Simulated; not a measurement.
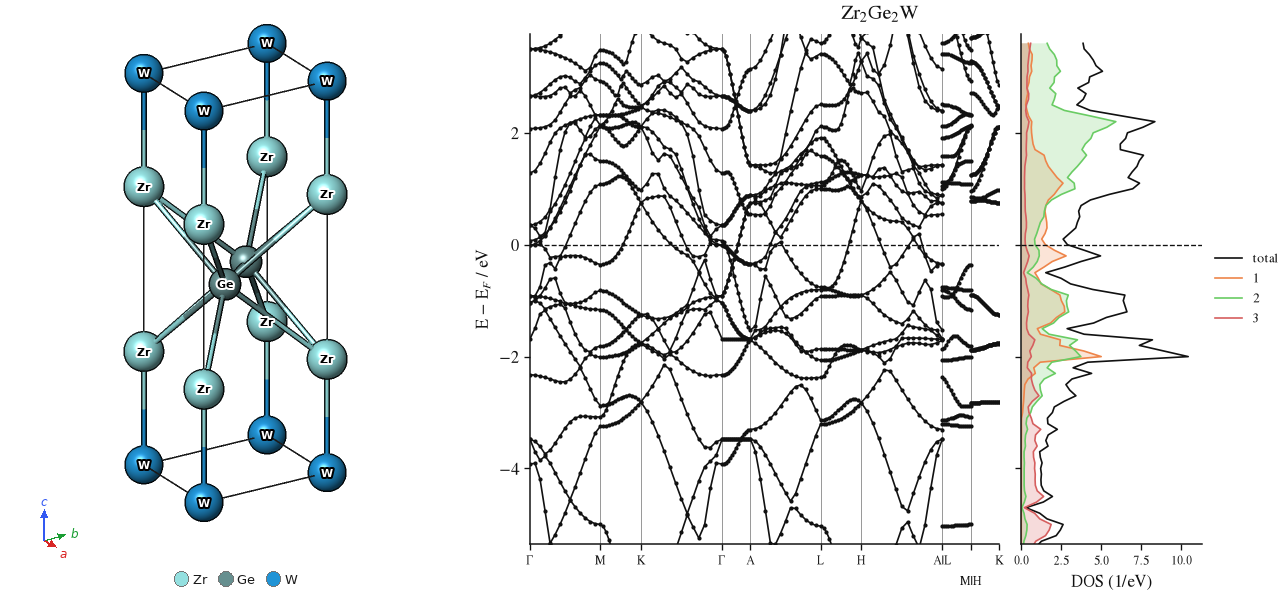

Band structure and density of states, beside the structure. Energies are counted from the Fermi level. The partial curves are projected on Löwdin-orthogonalised atomic shells.

System: Zr₂Ge₂W, space group P6/mmm (No. 191), 5 atoms in the cell.

DFT PBE, scalar-relativistic, plane waves, PAW, no spin polarisation, 12×12×6 k mesh, 420 eV cutoff.

Q: The numbered curves are projections. Which is which? The candidates: Ge 4p, W 5d, Zr 4d.

A: 1 is W 5d; 2 is Zr 4d; 3 is Ge 4p.

Q: Does this material conduct, going by its bands?

A: A metal: 4 bands cross the Fermi level along this path.

The structure is an invented one, so it need not be a known or stable phase. Spin-orbit coupling is left out, which matters for W.

The PBE single point behind this (5 atoms in its input) took 3.7 min on one thread of Intel Xeon at 2.5 GHz (Skylake/Cascade Lake), with a peak memory of 0.75 GiB. The host was shared with other jobs. The program was a development build.
